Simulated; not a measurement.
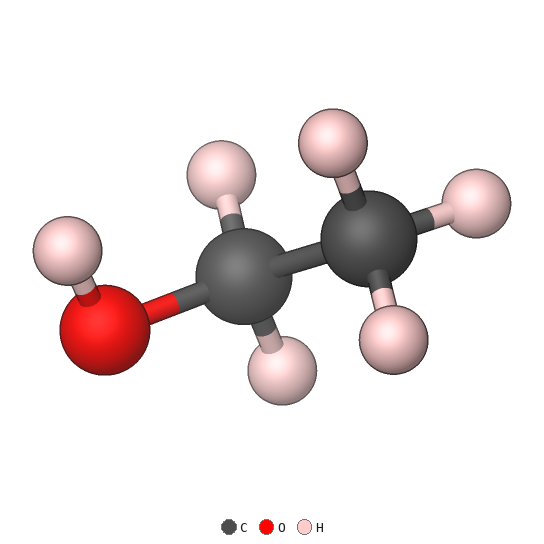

A ball-and-stick model of a molecule. Every bond is drawn as one stick, whatever its order.

Computed geometry: PBE0-D4/def2-TZVP optimisation. No frequency run is at hand to confirm it as a minimum.

Q: Give the formula.

A: C₂H₆O, 9 atoms: 2 carbon, 6 hydrogen and 1 oxygen.

Q: How many sets of symmetry-equivalent atoms are there?

A: 9: 1 C, 1 C, 1 O, 1 H, 1 H, 1 H, 1 H, 1 H, 1 H.

Q: Give the symmetry (Schoenflies symbol).

A: C1.

Q: Count the bonded pairs by element.

A: 5 C–H, 1 C–C, 1 C–O, 1 O–H. Sticks follow a distance rule.

Cost: the PBE0-D4/def2-TZVP relaxation behind this (9 atoms in its input) took 14 s on 2 threads of AMD EPYC 7R13. The host was shared, and the program was a development build.
